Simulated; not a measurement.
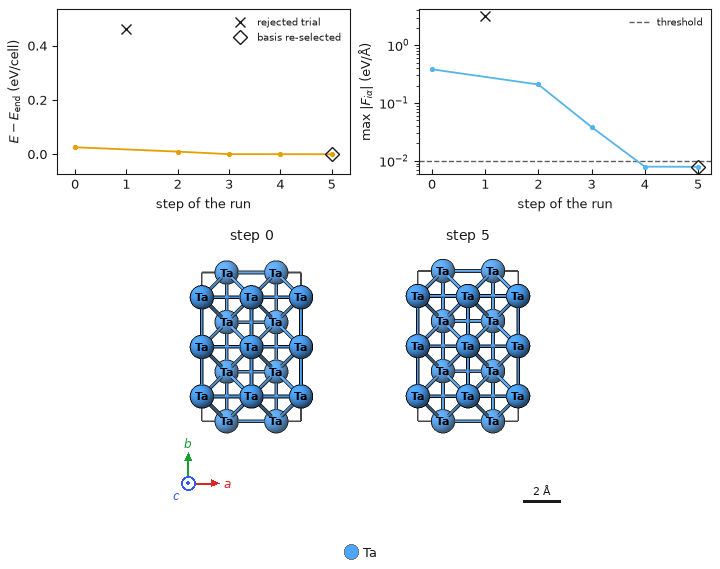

First and last geometry of a relaxation of a free-standing layer of Ta (a generated structure, set up in P4/nmm), with the history of the run. The picture is a ball-and-stick view of the 2 × 3 repeat of the cell, outlined in the plane, without the vacuum, seen along the c axis.

All numbers below come from DFT PBE, scalar-relativistic, plane waves, PAW; settings changed.

Input
```yaml
crystal:
  lattice:
    - [2.6903570934, 0.0, 0.0]
    - [0.0, 2.6903570934, 0.0]
    - [0.0, 0.0, 27.4617211153]
  atoms:
    - { symbol: Ta, position: [1.0, 0.5, 0.3157726721] }
    - { symbol: Ta, position: [0.5, 0.0, 0.2304421823] }
  periodic: [true, true, false]
basis:
  ecutwfc: 420
kpoints:
  mp_grid: { grid: [20, 20, 1] }
hamiltonian:
  xc: pbe
scf:
  occupations: { method: gaussian, width: 0.1 }
  mixing: { algorithm: broyden, beta: 0.05 }
output:
  forces: true
  eigenvalues: true
  stress: true
relax:
  adjacent_minimum: "off"
  f_tol: 0.01
  max_steps: 80
  cell: { stress_2d_tol: 0.02 }
```

Run as
```bash
dft run input.yaml --threads 1 --pin off --max-ram 2048MiB --backend cpu --events-out ev --progress --plain --runs-dir out
```

> Read the history and describe the run.

It converged. The largest moves relative to the cell and the layer's centre, 0.051 Å, are those of Ta1 and Ta2. Ta1 goes along the normal (−c). In the plane the drawn cell goes a 5.381 → 5.438 Å (+1.1 %), b 8.071 → 8.157 Å (+1.1 %). Some distances before and after: Ta1–Ta2 3.018 → 2.954 Å, Ta1–Ta1 2.690 → 2.719 Å. After 3 accepted moves (5 points after the start) the energy has fallen by 25.8 meV per cell of the calculation. The largest force component goes from 0.38 to 0.0079 eV/Å. The line search rejected the trial step at point 1 of the run. At 1 point the geometry stayed and the basis and grid were re-selected for the new cell (energy shift of 0.3 meV per cell of the calculation at most each time). The program noted that it reset the height of the cell. The run took 3 min on 1 thread of Arm Neoverse V2, with other jobs on the host, peak memory 0.53 GiB.
